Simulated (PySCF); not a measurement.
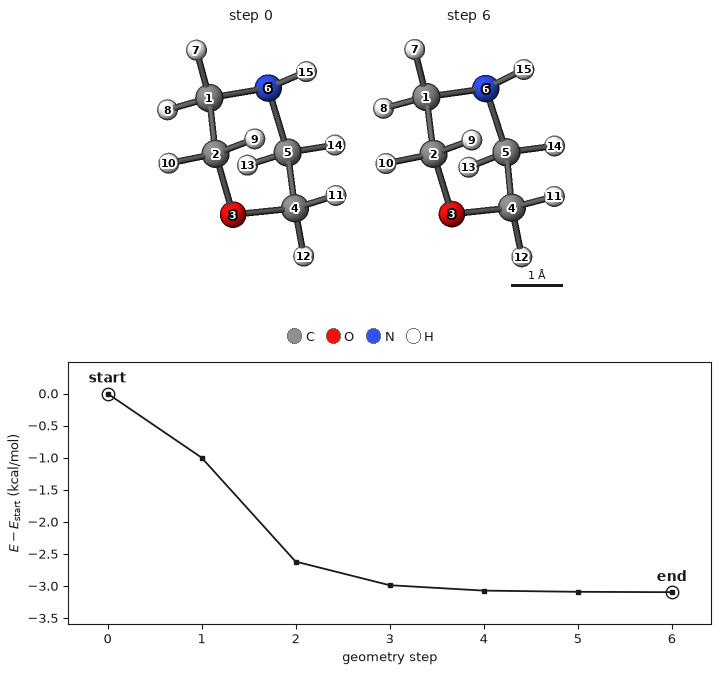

First and last geometry of a relaxation of C$_{4}$H$_{9}$NO, with the history of the run. The picture is a ball-and-stick view, seen from a free direction.

The start comes from GFN2-xTB. Its atoms were then displaced at random by about 0.01 Å.

Computed with PBE0-D3(BJ)/def2-SVP geometry optimisation, gas phase in PySCF 2.14.0, density-fitted response routines. 

Question: What do the curves and the structures tell?

Answer: It converged. The energy falls by 3.10 kcal/mol in 6 geometry steps. H13 moves most after the best rigid fit: 0.084 Å. Largest moves by element: H 0.084 Å, C 0.033 Å, O 0.031 Å, N 0.018 Å. Some distances before and after: O3–C4 1.461 → 1.405 Å, C4–H12 1.065 → 1.102 Å, C2–H10 1.081 → 1.101 Å, C1–N6 1.434 → 1.452 Å. Among the angles between lasting bonds that change: H13–C5–H14 110.5° → 107.0°, H11–C4–H12 110.7° → 107.6°, O3–C4–H11 107.0° → 110.1°. The run took 42 s on 1 thread of Arm Neoverse V1, on a shared host.
